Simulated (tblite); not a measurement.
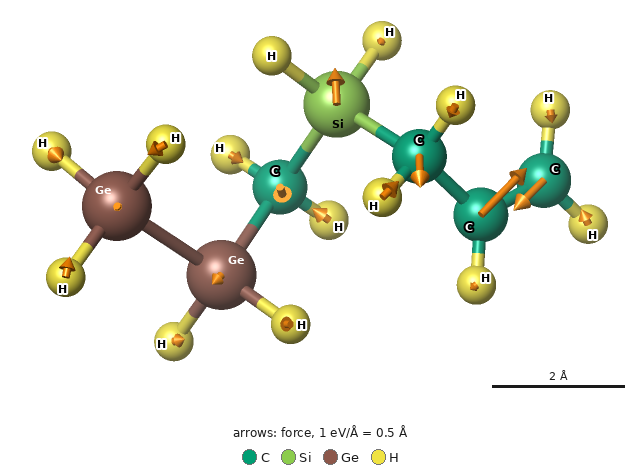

Starting geometry of C₄H₁₄Ge₂Si with the computed forces as orange arrows. Style: ball-and-stick. Shown at a tilt.

Level of theory: tblite, GFN2-xTB geometry optimisation, gas phase. 

### What follows when this structure is relaxed?

It isn't relaxed: the largest force vector, on a C atom, is 2.20 eV/Å. The final displacements have little in common with the starting forces (cosine between the two patterns 0.13). An H atom moves most after the best rigid fit: 1.04 Å. By element the largest moves are H 1.04 Å, C 0.51 Å, Si 0.36 Å, Ge 0.33 Å. Some distances before and after: Ge–H 1.558 → 1.501 Å, C–Si 1.871 → 1.911 Å, Ge–H 1.549 → 1.512 Å, C–C 1.353 → 1.321 Å. Among the angles between lasting bonds that change: H–Ge–H 109.1° → 102.9°, H–Ge–H 110.2° → 104.5°, H–Ge–H 109.6° → 104.5°. Among other motions, groups turn about C–C by about 35°, Ge–Ge by about 25°. After 163 geometry steps the energy has fallen by 7.98 kcal/mol.

Timing: the GFN2-xTB geometry optimisation behind this (21 atoms in its input) needed 2.7 s of wall time on one thread of Arm Neoverse N1, with a peak memory of 0.18 GiB. The host was shared with other jobs, which can slow a run.
